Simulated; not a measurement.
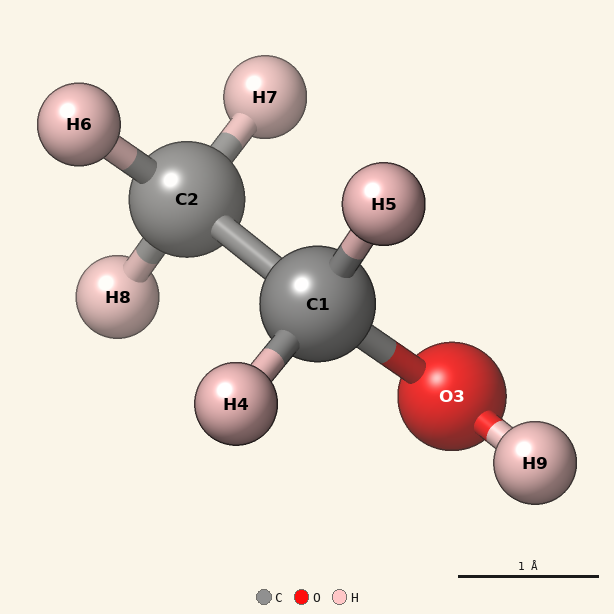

The picture comes from a calculation with the program.

Orthographic view. Depth is shown by fading: the farther an atom, the more it takes the colour of the background. Geometry: a fixed input geometry, not necessarily a minimum.

Give the geometry as a Z-matrix, atoms in numerical order, with these reference atoms: 2 to 1; 3 to 1, 2; 4 to 1, 3, 2; 5 to 1, 4, 3; 6 to 2, 1, 4; 7 to 2, 6, 1; 8 to 2, 6, 7; 9 to 3, 1, 4.

```
C  
C    1   1.510
O    1   1.404   2   108.5
H    1   1.110   3   111.5   2   120.6
H    1   1.110   4   106.5   3  -121.8
H    2   1.100   1   111.0   4    58.2
H    2   1.100   6   108.6   1  -121.5
H    2   1.100   6   108.6   7  -117.0
H    3   0.962   1   108.4   4   -59.4
```
